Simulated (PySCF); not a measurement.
**C₈H₁₂ (SMILES C=C(C)C(=C)/C=C\C): density, localisation and related maps**

```yaml
atoms:
  - { symbol: C, position_ang: [-1.0020, 0.5160, -1.5693] }
  - { symbol: C, position_ang: [-0.9745, -0.2641, -0.4927] }
  - { symbol: C, position_ang: [-1.5232, -1.6615, -0.5276] }
  - { symbol: C, position_ang: [-0.4560, 0.2322, 0.7942] }
  - { symbol: C, position_ang: [-0.9412, -0.1930, 1.9627] }
  - { symbol: C, position_ang: [0.5945, 1.2639, 0.7852] }
  - { symbol: C, position_ang: [1.7203, 1.2389, 0.0809] }
  - { symbol: C, position_ang: [2.1722, 0.1535, -0.8373] }
  - { symbol: H, position_ang: [-0.6372, 1.5283, -1.5491] }
  - { symbol: H, position_ang: [-1.4044, 0.1686, -2.5062] }
  - { symbol: H, position_ang: [-0.8592, -2.3494, -0.0070] }
  - { symbol: H, position_ang: [-2.4965, -1.6992, -0.0393] }
  - { symbol: H, position_ang: [-1.6481, -1.9958, -1.5545] }
  - { symbol: H, position_ang: [-1.7165, -0.9349, 2.0360] }
  - { symbol: H, position_ang: [-0.5697, 0.2002, 2.8944] }
  - { symbol: H, position_ang: [0.4266, 2.0891, 1.4666] }
  - { symbol: H, position_ang: [2.4135, 2.0658, 0.1794] }
  - { symbol: H, position_ang: [1.5208, -0.7128, -0.7824] }
  - { symbol: H, position_ang: [2.1882, 0.5128, -1.8667] }
  - { symbol: H, position_ang: [3.1871, -0.1480, -0.5788] }
```

Geometry: GFN2-xTB.

Theory: PBE0/def2-SVPD, SCF density, gas phase (PySCF 2.14.0).

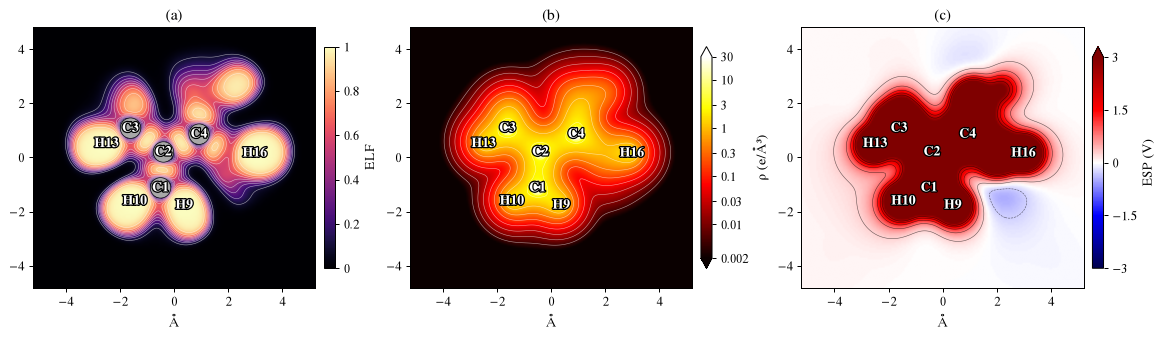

Figure 1. (a) ELF; (b) electron density; (c) electrostatic potential on the plane of atoms C1, C2 and C4. Grey discs cover the atomic cores in the ELF map.

**Describe what can be read from this map.**

- Atoms in the plane: C and H.
- C–C (1.33 Å): ρ is about 2.3 e/Å³ halfway; the ELF peaks at about 0.95 between the atoms (a short, multiple covalent bond).
- C–H (1.08 Å): ρ is about 2 e/Å³ halfway; the ELF climbs to about 1 towards the hydrogen, as it does in any bond to H; an ordinary covalent bond to hydrogen.
- C–C (1.50 Å): ρ at the midpoint is about 1.7 e/Å³; the ELF peaks at about 0.95 between the atoms (a covalent bond).
- In this plane, outside the dense part of the molecule, the potential is most negative (−0.5 V) near C6, which lies off the plane.

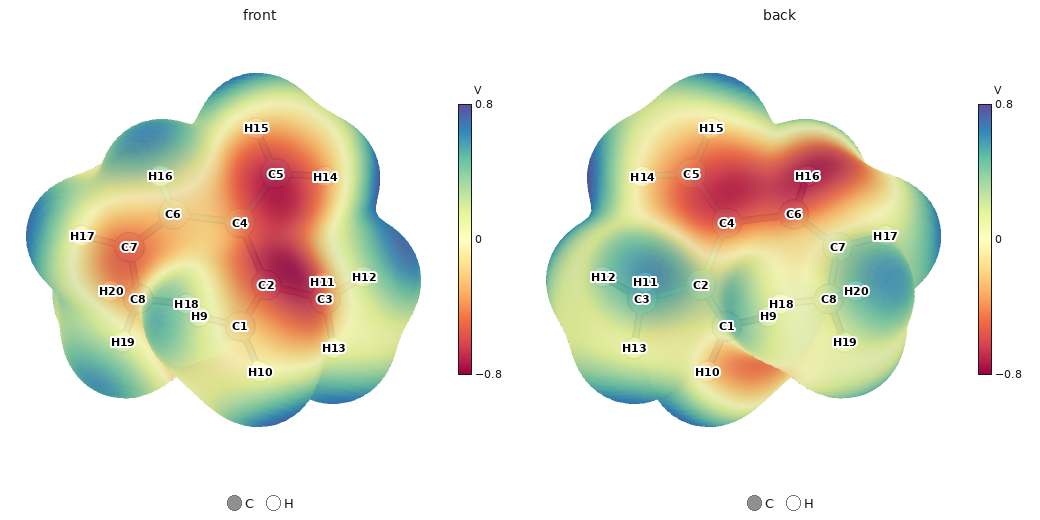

Figure 2. The molecular electrostatic potential painted on the density surface at 0.002 e/bohr³, seen from the front and from behind; the colour scale runs from red (negative) to blue (positive).

**Describe the electrostatic potential map.**

The most negative region (about −0.8 V) lies over the π face of the C atoms, the most positive (about +0.7 V) over H10, H12 and H14.

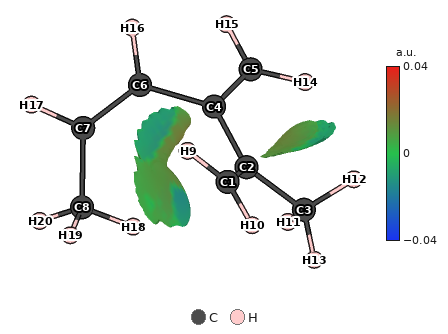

Figure 3. Non-covalent interaction (NCI) plot: the surface where the reduced density gradient is 0.6, for densities under 0.05 a.u., coloured by sign(λ₂)ρ; seen at a tilt.

**What holds or crowds the atoms apart from the covalent bonds?**

- Between H18 and C8 on one side and C2 and C4 on the other: a weak contact, attractive (blue-green) on one side and crowded (olive to red) on the other
- Near H14, H12 and C3: mostly steric crowding (olive to red)

Time and hardware: the TDDFT PBE0/def2-SVPD run behind this (20 atoms in its input) took 2.9 min on one thread (processor not recorded).
